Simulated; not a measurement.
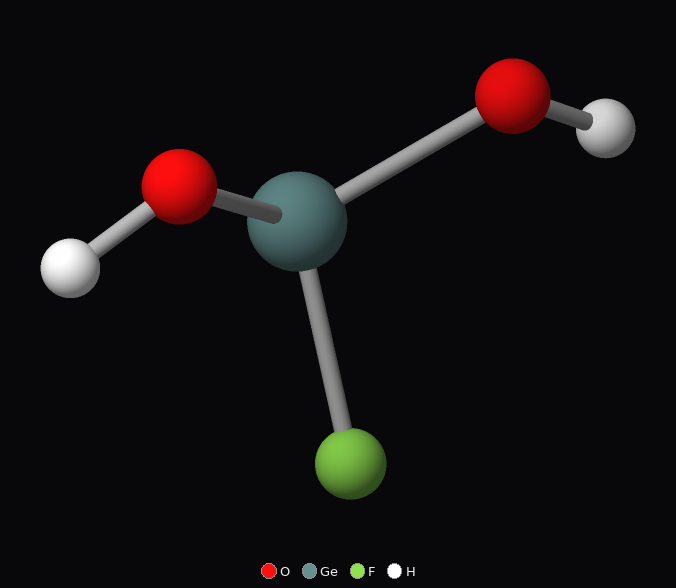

Starting geometry of the run.

The calculation was set up as follows.

```yaml
crystal:
  periodic: [false, false, false]
  atoms:
    - {symbol: O, position_ang: [-0.639754, 1.341488, -0.464064]}
    - {symbol: Ge, position_ang: [0.211372, -0.204776, -0.465624]}
    - {symbol: O, position_ang: [1.220457, -0.112458, 0.979163]}
    - {symbol: F, position_ang: [-0.962196, -1.482700, -0.231541]}
    - {symbol: H, position_ang: [-1.362661, 1.364180, -1.098200]}
    - {symbol: H, position_ang: [1.574882, -0.969634, 1.234066]}
basis:
  gaussian: {orbitals: "6-31G*"}
magnetization: {spin_polarized: true, initial_magnetization: 1}
hamiltonian: {xc: {name: r2SCAN}, dispersion: d3bjatm}
md: {timestep: 0.5 fs, n_steps: 30, ensemble: nve, temperature: 1500, initial_velocities: maxwell_boltzmann, seed: 356}
```

Command:

```sh
dft run in.yaml --threads 2 --pin off --events-out ev --progress --plain --max-ram 22528MiB --backend cpu
```

Result (its end):

```
mean field -63350.95050130 eV, -2328.1044901061 hartree, gradient 1.1e-5 eV, S^2 0.754604; 0 other end points of the search recorded, 0 dependent functions left out
the calculation of the forces begins
reference -63350.95051493 eV, -2328.1044906072 hartree; 30, 29 occupied and 54, 55 virtual orbitals, 849 factors
849 factors; their error is unknown
mean field -63350.95050130 eV, -2328.1044901061 hartree, gradient 1.1e-5 eV, S^2 0.754604; 1 other end points of the search recorded, 0 dependent functions left out
the calculation of the forces begins
reference -63350.95051493 eV, -2328.1044906072 hartree; 30, 29 occupied and 54, 55 virtual orbitals, 849 factors
md step    30: t =    15.00 fs  T =   690.4 K  F+E_penalty+E_count = -63350.97208021 eV  E_kin = 0.356939 eV  conserved = -63350.61514126 eV  (33 SCF iters)
Total energy: -63350.97209385 eV, -2328.1052836177 hartree
Atom 0 at    -0.847877     1.337421    -0.443857 Å, force     1.435164    -1.192169    -0.592487 eV/Å
Atom 1 at     0.277794    -0.215535    -0.481949 Å, force    -3.701235     0.824989    -0.210532 eV/Å
Atom 2 at     1.194010    -0.154024     1.010480 Å, force     1.779689    -1.433429     0.330381 eV/Å
Atom 3 at    -1.053687    -1.421996    -0.184062 Å, force     1.398930     0.681303    -0.418611 eV/Å
Atom 4 at    -0.962586     1.688597    -1.355091 Å, force     0.110159    -0.262160     0.483750 eV/Å
Atom 5 at     1.836363    -0.938698     0.954595 Å, force    -1.022708     1.381465     0.407499 eV/Å
Dipole moment:     0.596866    -0.074798    -0.516741 e Å
```

The run converged.

The run behind this (6 atoms in its input) took 2.7 min of wall time on 2 threads of AMD EPYC 7R13. The host was shared, and the program was a development build.
